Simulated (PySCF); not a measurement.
## Single-point calculation of OF$_{2}$ (charge +1)

The run: single-point calculation of OF$_{2}$, charge +1, multiplicity 2. Method and program: CCSD(T)/cc-pVDZ, UHF (PySCF 2.14.0).

The geometry comes from this level: PBE0-D4/def2-TZVP.

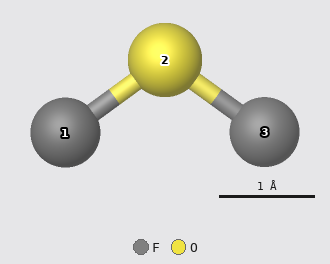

**Figure 1.** The structure (ball-and-stick view, seen on its broad side; atoms are numbered from 1 in the order of the input).

### Summary

```csv
quantity,value
outcome,converged
total energy,−273.600871 hartree
SCF energy,−273.004216 hartree
correlation energy,−0.596655 hartree
(T) correction,−0.018129 hartree
basis functions,42
T1 diagnostic,0.041
⟨S²⟩,0.769
hardware,"1 thread of Arm Neoverse N1, 98 GiB of memory available, shared host"
wall time,12 s
peak memory,0.21 GiB
```

### Remarks

The record of the run, not the program, notes: dipole of an ion depends on the origin.

### Input (run.py)
```python
# oxygen(1+), difluoro-
from pyscf import gto, cc

system = gto.M(
    atom='input.xyz',
    basis='cc-pvdz',
    charge=1,
    max_memory=1860,
    verbose=3,
    spin=1,
)

hf = system.UHF()
hf.conv_tol = 0.001
hf.kernel()

mycc = cc.CCSD(hf, frozen=3)
mycc.kernel()
e_t = mycc.ccsd_t()
e_tot = mycc.e_tot + e_t
print('E = %.10f Eh' % e_tot)
```

### File input.xyz
```
3
F2O
F      0.920200    -0.309010     0.473410
O      0.000640     0.505210     0.055670
F     -0.920840    -0.196190    -0.529090
```

Run as:
```bash
OMP_NUM_THREADS=1 python run.py
```

### What the program printed
```
WARN: HOMO -0.291673465005726 >= LUMO -0.291673465005726

converged SCF energy = -273.004215705316  <S^2> = 0.76901132  2S+1 = 2.0189218
E(UCCSD) = -273.5827413613617  E_corr = -0.5785256560453239
UCCSD(T) correction = -0.0181293371728296
E = -273.6008706985 Eh
```
